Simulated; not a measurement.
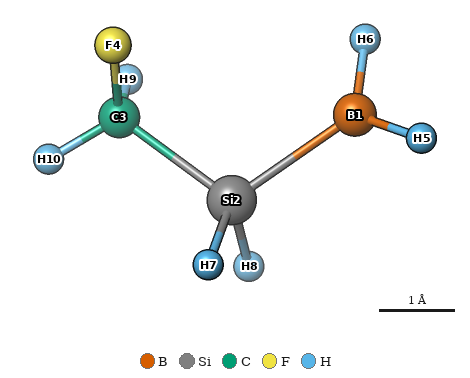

Figure 1. The structure as given in the input (ball-and-stick view, seen at a tilt; atoms are numbered from 1 in the order of the input). Bond lengths as drawn: B–H 1.20 Å, B–Si 2.02 Å, C–F 1.38 Å, C–H 1.09 to 1.10 Å, C–Si 1.90 Å and H–Si 1.48 to 1.49 Å.

**Nudged elastic band of CH$_{6}$BFSi**

The run: nudged elastic band of CH$_{6}$BFSi, SMILES B[SiH2]CF. Method and program: RKS BHLYP/def2-SVP.

It belongs to a series of runs on one base structure; here: band between the two ends. Figures and captions count atoms from 1; the log counts them from 0 in places.

### What the program printed
```
Engine: dft, x86_64-unknown-linux-gnu
Functional definition: BHLYP
  parameter a = 0.5
  exchange = (1 - a)*b88_x + a*exact_x
  correlation = lyp_c
970 factors; integrals over basis functions are off by at most 3.1e-4 eV
mean field evaluation 1: about -12394.7058 eV, gradient 2.3e1 eV
mean field evaluation 2: about -12395.3826 eV, gradient 1.7e1 eV
mean field evaluation 4: about -12395.9320 eV, gradient 9.7e-1 eV
mean field evaluation 8: about -12395.9707 eV, gradient 1.2e-2 eV
mean field -12395.97073380 eV, -455.5435221763 hartree, gradient 2.4e-5 eV, S^2 0.000000; 0 other end points of the search recorded, 0 dependent functions left out
the calculation of the forces begins
reference -12395.97090264 eV, -455.5435283811 hartree; 20, 20 occupied and 70, 70 virtual orbitals, 970 factors
970 factors; integrals over basis functions are off by at most 3.2e-4 eV
mean field evaluation 16: about -12394.7051 eV, gradient 2.3e1 eV
mean field -12395.97074272 eV, -455.5435225043 hartree, gradient 2.4e-5 eV, S^2 0.000000; 0 other end points of the search recorded, 0 dependent functions left out
[... from here on the field's lines of each further geometry are left out, up to the last ...]
NEB iter   1: max|band force component| = 5.680e-1 eV/Å  barrier→ = 0.1283 eV  barrier← = 0.1283 eV  CI = image 3  Δτ_max = 0.0104 Å  (176 SCF iters)
NEB iter   2: max|band force component| = 4.450e-1 eV/Å  barrier→ = 0.1147 eV  barrier← = 0.1147 eV  CI = image 3  Δτ_max = 0.0342 Å  (124 SCF iters)
NEB iter   3: max|band force component| = 4.203e-1 eV/Å  barrier→ = 0.0881 eV  barrier← = 0.0881 eV  CI = image 3  Δτ_max = 0.0453 Å  (157 SCF iters)
NEB iter   4: max|band force component| = 5.304e-1 eV/Å  barrier→ = 0.0673 eV  barrier← = 0.0673 eV  CI = image 3  Δτ_max = 0.0091 Å  (156 SCF iters)
NEB iter   5: max|band force component| = 2.169e-1 eV/Å  barrier→ = 0.0630 eV  barrier← = 0.0630 eV  CI = image 3  Δτ_max = 0.0036 Å  (125 SCF iters)
NEB iter   6: max|band force component| = 2.202e-1 eV/Å  barrier→ = 0.0608 eV  barrier← = 0.0608 eV  CI = image 3  Δτ_max = 0.0033 Å  (122 SCF iters)
NEB iter   7: max|band force component| = 1.998e-1 eV/Å  barrier→ = 0.0593 eV  barrier← = 0.0593 eV  CI = image 3  Δτ_max = 0.0177 Å  (119 SCF iters)
NEB iter   8: max|band force component| = 1.829e-1 eV/Å  barrier→ = 0.0533 eV  barrier← = 0.0533 eV  CI = image 3  Δτ_max = 0.0268 Å  (128 SCF iters)
NEB iter   9: max|band force component| = 1.547e-1 eV/Å  barrier→ = 0.0471 eV  barrier← = 0.0471 eV  CI = image 3  Δτ_max = 0.0481 Å  (128 SCF iters)
NEB iter  10: max|band force component| = 5.862e-1 eV/Å  barrier→ = 0.0443 eV  barrier← = 0.0443 eV  CI = image 3  Δτ_max = 0.0101 Å  (142 SCF iters)
NEB iter  11: max|band force component| = 9.785e-2 eV/Å  barrier→ = 0.0388 eV  barrier← = 0.0388 eV  CI = image 3  Δτ_max = 0.0016 Å  (129 SCF iters)
NEB iter  12: max|band force component| = 9.122e-2 eV/Å  barrier→ = 0.0384 eV  barrier← = 0.0384 eV  CI = image 3  Δτ_max = 0.0127 Å  (114 SCF iters)
NEB iter  13: max|band force component| = 7.740e-2 eV/Å  barrier→ = 0.0365 eV  barrier← = 0.0365 eV  CI = image 3  Δτ_max = 0.0141 Å  (124 SCF iters)
NEB iter  14: max|band force component| = 1.520e-1 eV/Å  barrier→ = 0.0350 eV  barrier← = 0.0350 eV  CI = image 3  Δτ_max = 0.0026 Å  (125 SCF iters)
NEB iter  15: max|band force component| = 4.927e-2 eV/Å  barrier→ = 0.0349 eV  barrier← = 0.0349 eV  CI = image 3  Δτ_max = 0.0011 Å  (115 SCF iters)
NEB iter  16: max|band force component| = 6.280e-2 eV/Å  barrier→ = 0.0347 eV  barrier← = 0.0347 eV  CI = image 3  Δτ_max = 0.0010 Å  (105 SCF iters)
NEB iter  17: max|band force component| = 4.258e-2 eV/Å  barrier→ = 0.0346 eV  barrier← = 0.0346 eV  CI = image 3  Δτ_max = 0.0021 Å  (102 SCF iters)
NEB iter  18: max|band force component| = 7.759e-2 eV/Å  barrier→ = 0.0343 eV  barrier← = 0.0343 eV  CI = image 3  Δτ_max = 0.0014 Å  (109 SCF iters)
NEB iter  19: max|band force component| = 3.501e-2 eV/Å  barrier→ = 0.0342 eV  barrier← = 0.0342 eV  CI = image 3  Δτ_max = 0.0009 Å  (110 SCF iters)
NEB iter  20: max|band force component| = 5.283e-2 eV/Å  barrier→ = 0.0341 eV  barrier← = 0.0341 eV  CI = image 3  Δτ_max = 0.0009 Å  (102 SCF iters)
NEB iter  21: max|band force component| = 3.233e-2 eV/Å  barrier→ = 0.0340 eV  barrier← = 0.0341 eV  CI = image 3  Δτ_max = 0.0016 Å  (101 SCF iters)
NEB iter  22: max|band force component| = 6.931e-2 eV/Å  barrier→ = 0.0339 eV  barrier← = 0.0339 eV  CI = image 3  Δτ_max = 0.0012 Å  (104 SCF iters)
NEB iter  23: max|band force component| = 2.909e-2 eV/Å  barrier→ = 0.0338 eV  barrier← = 0.0338 eV  CI = image 3  Δτ_max = 0.0937 Å  (104 SCF iters)
NEB iter  24: max|band force component| = 4.069e-1 eV/Å  barrier→ = 0.0328 eV  barrier← = 0.0329 eV  CI = image 3  Δτ_max = 0.1217 Å  (30 SCF iters)
NEB iter  25: max|band force component| = 2.501e-1 eV/Å  barrier→ = 0.0337 eV  barrier← = 0.0337 eV  CI = image 3  Δτ_max = 0.1254 Å  (151 SCF iters)
NEB iter  26: max|band force component| = 8.364e-1 eV/Å  barrier→ = 0.0851 eV  barrier← = 0.0851 eV  CI = image 4  Δτ_max = 0.0630 Å  (154 SCF iters)
NEB iter  27: max|band force component| = 4.680e-1 eV/Å  barrier→ = 0.0398 eV  barrier← = 0.0398 eV  CI = image 4  Δτ_max = 0.0899 Å  (149 SCF iters)
NEB iter  28: max|band force component| = 7.954e-1 eV/Å  barrier→ = 0.0336 eV  barrier← = 0.0336 eV  CI = image 3  Δτ_max = 0.1029 Å  (131 SCF iters)
NEB iter  29: max|band force component| = 6.558e-2 eV/Å  barrier→ = 0.0335 eV  barrier← = 0.0335 eV  CI = image 3  Δτ_max = 0.0151 Å  (147 SCF iters)
NEB iter  30: max|band force component| = 3.299e-2 eV/Å  barrier→ = 0.0335 eV  barrier← = 0.0335 eV  CI = image 3  Δτ_max = 0.0107 Å  (121 SCF iters)
the calculation of the forces begins
reference -12395.96377228 eV, -455.5432663453 hartree; 20, 20 occupied and 70, 70 virtual orbitals, 970 factors
970 factors; integrals over basis functions are off by at most 3.8e-4 eV
mean field -12395.93715145 eV, -455.5422880477 hartree, gradient 2.0e-5 eV, S^2 0.000000; 1 other end points of the search recorded, 0 dependent functions left out
the calculation of the forces begins
reference -12395.93732054 eV, -455.5422942619 hartree; 20, 20 occupied and 70, 70 virtual orbitals, 970 factors
NEB iter  31: max|band force component| = 1.159e-2 eV/Å  barrier→ = 0.0336 eV  barrier← = 0.0336 eV  CI = image 3  Δτ_max = 0.0000 Å  (247 SCF iters)
```

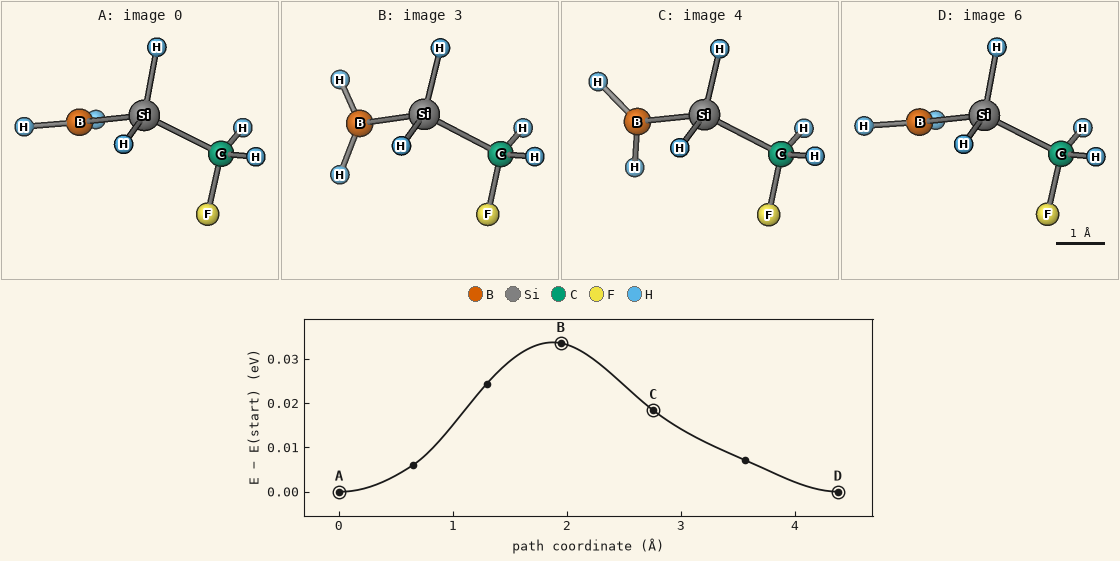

Figure 2. Images of the last band (counted from 0; ball-and-stick, seen at a tilt) above the energy along the path; the line is a cubic interpolation that uses the forces. The highest image is number 3, 0.034 eV above the start and 0.034 eV above the end (the climbing image); start and end have the same energy. The path is 4.37 Å long. The band converged in 31 iterations.

```
Total energy: -12395.93732054 eV, -455.5422942619 hartree
Atom 0 at    -0.891520     1.403683    -0.733500 Å, force    -0.003367    -0.000099     0.010613 eV/Å
Atom 1 at    -0.075113    -0.441550    -0.659962 Å, force    -0.003641     0.000209     0.000943 eV/Å
Atom 2 at     0.654968    -0.717093     1.081241 Å, force    -0.001105     0.001656    -0.000702 eV/Å
Atom 3 at     1.472550     0.340867     1.411887 Å, force     0.001871     0.000968     0.000719 eV/Å
Atom 4 at    -0.180875     2.364367    -0.655313 Å, force     0.000333    -0.000498    -0.000885 eV/Å
Atom 5 at    -2.070009     1.590944    -0.843199 Å, force     0.001626     0.001941    -0.007160 eV/Å
Atom 6 at     1.020875    -0.552466    -1.656672 Å, force     0.001915    -0.002523    -0.001434 eV/Å
Atom 7 at    -1.034627    -1.549596    -0.905140 Å, force     0.001416    -0.001008     0.000392 eV/Å
Atom 8 at    -0.136181    -0.797035     1.835358 Å, force     0.000412    -0.000656    -0.000397 eV/Å
Atom 9 at     1.239942    -1.642121     1.125291 Å, force     0.000540     0.000009    -0.002090 eV/Å
Dipole moment:    -0.228709    -0.195036    -0.051339 e Å
this run last wrote the band of iteration 31 to [file]; this run last wrote the band within `neb.f_tol` of iteration 23 to [file]
```

### The last band as extended XYZ (Å, eV, eV/Å)
```
10
Properties=species:S:1:pos:R:3:forces:R:3 image=0 energy=-12395.97073
B    -0.7016    1.5184   -0.7081   -0.0057   0.0028   0.0053
Si    0.1301   -0.3185   -0.6989   -0.0010   0.0004  -0.0055
C     0.4049   -0.8970    1.0910    0.0020  -0.0009   0.0101
F     1.1081    0.0884    1.7585   -0.0009  -0.0034  -0.0039
H    -0.4856    2.3176   -1.5740   -0.0007  -0.0011   0.0016
H    -1.4784    1.8275    0.1513    0.0060  -0.0008  -0.0069
H     1.4189   -0.3872   -1.4302   -0.0003   0.0004   0.0008
H    -0.8196   -1.2652   -1.3500    0.0009   0.0006   0.0003
H    -0.5486   -1.0524    1.6079    0.0030  -0.0021  -0.0023
H     0.9719   -1.8317    1.1525   -0.0033   0.0040   0.0005
10
Properties=species:S:1:pos:R:3:forces:R:3 image=1 energy=-12395.96476
B    -0.7298    1.4669   -0.7033    0.0023   0.0001  -0.0010
Si    0.0633   -0.3890   -0.7306    0.0011   0.0031   0.0001
C     0.4717   -0.8138    1.0813   -0.0013  -0.0005   0.0019
F     1.1332    0.2678    1.6348   -0.0032   0.0000   0.0013
H    -0.2573    2.3955   -1.2926   -0.0063  -0.0004  -0.0106
H    -1.7182    1.6659   -0.0546    0.0057   0.0004   0.0113
H     1.2941   -0.5160   -1.5482    0.0019  -0.0017   0.0012
H    -0.9258   -1.3845   -1.2263    0.0009   0.0015  -0.0026
H    -0.4400   -0.9943    1.6609   -0.0017  -0.0021  -0.0024
H     1.1088   -1.6985    1.1787    0.0005  -0.0003   0.0008
10
Properties=species:S:1:pos:R:3:forces:R:3 image=2 energy=-12395.94636
B    -0.8048    1.4326   -0.7116    0.0057   0.0003  -0.0024
Si   -0.0082   -0.4233   -0.7141    0.0013   0.0012  -0.0014
C     0.5583   -0.7573    1.0778   -0.0015   0.0020   0.0007
F     1.2846    0.3267    1.5282   -0.0075   0.0012   0.0025
H    -0.1391    2.3941   -0.9669   -0.0027   0.0012  -0.0160
H    -1.9519    1.6149   -0.4152    0.0027  -0.0016   0.0221
H     1.1614   -0.5482   -1.6183    0.0037  -0.0033   0.0006
H    -0.9852   -1.4850   -1.0723    0.0007   0.0015  -0.0036
H    -0.2993   -0.9016    1.7440   -0.0040  -0.0034  -0.0036
H     1.1842   -1.6529    1.1484    0.0015   0.0009   0.0011
10
Properties=species:S:1:pos:R:3:forces:R:3 image=3 energy=-12395.93715
B    -0.8915    1.4037   -0.7335   -0.0034  -0.0001   0.0106
Si   -0.0751   -0.4415   -0.6600   -0.0036   0.0002   0.0009
C     0.6550   -0.7171    1.0812   -0.0011   0.0017  -0.0007
F     1.4726    0.3409    1.4119    0.0019   0.0010   0.0007
H    -0.1809    2.3644   -0.6553    0.0003  -0.0005  -0.0009
H    -2.0700    1.5909   -0.8432    0.0016   0.0019  -0.0072
H     1.0209   -0.5525   -1.6567    0.0019  -0.0025  -0.0014
H    -1.0346   -1.5496   -0.9051    0.0014  -0.0010   0.0004
H    -0.1362   -0.7970    1.8354    0.0004  -0.0007  -0.0004
H     1.2399   -1.6421    1.1253    0.0005   0.0000  -0.0021
10
Properties=species:S:1:pos:R:3:forces:R:3 image=4 energy=-12395.95230
B    -0.9681    1.3753   -0.7462    0.0027  -0.0005   0.0031
Si   -0.1487   -0.4584   -0.5808   -0.0021   0.0008  -0.0015
C     0.7670   -0.6829    1.0726   -0.0035  -0.0118  -0.0005
F     1.6448    0.3630    1.2525    0.0055   0.0052  -0.0019
H    -0.4230    2.3261   -0.2634   -0.0051  -0.0021   0.0119
H    -1.9807    1.5657   -1.3574    0.0021   0.0020  -0.0156
H     0.8379   -0.5914   -1.6874   -0.0027  -0.0012  -0.0009
H    -1.1254   -1.5724   -0.7034   -0.0012   0.0012   0.0039
H     0.0674   -0.7019    1.9162    0.0038   0.0020   0.0017
H     1.3289   -1.6230    1.0973    0.0005   0.0043  -0.0003
10
Properties=species:S:1:pos:R:3:forces:R:3 image=5 energy=-12395.96361
B    -1.0287    1.3393   -0.7313   -0.0009   0.0003  -0.0005
Si   -0.1757   -0.4774   -0.5439    0.0002   0.0007  -0.0001
C     0.8734   -0.6321    1.0332    0.0016  -0.0014  -0.0001
F     1.7745    0.4126    1.0654    0.0016  -0.0006  -0.0018
H    -0.8768    2.2089    0.0778   -0.0059  -0.0005   0.0065
H    -1.7232    1.5795   -1.6786    0.0053   0.0009  -0.0054
H     0.6958   -0.7342   -1.7202   -0.0009  -0.0016  -0.0005
H    -1.2189   -1.5393   -0.5081   -0.0014   0.0001   0.0022
H     0.2505   -0.5822    1.9336    0.0006   0.0012   0.0001
H     1.4292   -1.5750    1.0722   -0.0003   0.0008  -0.0002
10
Properties=species:S:1:pos:R:3:forces:R:3 image=6 energy=-12395.97074
B    -0.7055    1.5164   -0.7103   -0.0034  -0.0023  -0.0016
Si    0.1266   -0.3204   -0.6975    0.0006  -0.0001   0.0018
C     0.4098   -0.8943    1.0929   -0.0006   0.0013   0.0000
F     1.1177    0.0927    1.7530   -0.0003  -0.0015   0.0004
H    -1.4694    1.8351    0.1565    0.0009   0.0003   0.0010
H    -0.5026    2.3061   -1.5879    0.0016   0.0016  -0.0007
H     1.4127   -0.3896   -1.4334    0.0000   0.0002   0.0000
H    -0.8247   -1.2692   -1.3432   -0.0003   0.0001   0.0005
H    -0.5408   -1.0476    1.6155    0.0011   0.0005  -0.0011
H     0.9763   -1.8292    1.1543    0.0003  -0.0001  -0.0003
```

The run was set up as follows.

### Input file
```yaml
crystal:
  periodic: [false, false, false]
  atoms:
    - { symbol: B, position_ang: [-0.701643, 1.518414, -0.708065] }
    - { symbol: Si, position_ang: [0.130119, -0.318463, -0.698916] }
    - { symbol: C, position_ang: [0.404875, -0.896985, 1.090985] }
    - { symbol: F, position_ang: [1.108129, 0.088415, 1.758511] }
    - { symbol: H, position_ang: [-0.48563, 2.317621, -1.573997] }
    - { symbol: H, position_ang: [-1.478427, 1.827535, 0.151267] }
    - { symbol: H, position_ang: [1.418929, -0.387237, -1.430164] }
    - { symbol: H, position_ang: [-0.819609, -1.265205, -1.350045] }
    - { symbol: H, position_ang: [-0.548603, -1.052387, 1.607904] }
    - { symbol: H, position_ang: [0.971871, -1.831707, 1.152511] }
basis:
  gaussian: { orbitals: def2-SVP }
hamiltonian:
  xc: { name: BHLYP }
neb:
  order_check: false
  images: 5
  f_tol: 0.03
  max_iterations: 60
  initial_path: idpp
  optimiser: lbfgs
  climbing: immediate
  final_atoms:
    - { symbol: B, position_ang: [-0.70236437, 1.51862468, -0.70863147] }
    - { symbol: Si, position_ang: [0.12814596, -0.31884841, -0.697873] }
    - { symbol: C, position_ang: [0.406222, -0.89715043, 1.09188697] }
    - { symbol: F, position_ang: [1.11309599, 0.08770628, 1.75615458] }
    - { symbol: H, position_ang: [-1.46833345, 1.83592374, 0.1568415] }
    - { symbol: H, position_ang: [-0.49652609, 2.3101461, -1.58390303] }
    - { symbol: H, position_ang: [1.41614609, -0.38748209, -1.43055377] }
    - { symbol: H, position_ang: [-0.82222393, -1.26538241, -1.34825055] }
    - { symbol: H, position_ang: [-0.54590967, -1.05089752, 1.6116705] }
    - { symbol: H, position_ang: [0.97175847, -1.83263894, 1.15264928] }
```

Run as:
```bash
dft run input.yaml --threads 1 --pin off --max-ram 2048MiB --backend cpu --events-out ev --progress --plain --runs-dir out
```

### Key numbers

- outcome: converged
- highest image above the start: 0.034 eV
- highest image above the end: 0.034 eV
- hardware: 1 thread of Intel Xeon (Sapphire Rapids), 10 GiB of memory available, shared host
- wall time: 6.1 min
- peak memory: 0.27 GiB

### Remarks

Whether the highest image is a saddle point, and of what order, was not checked.
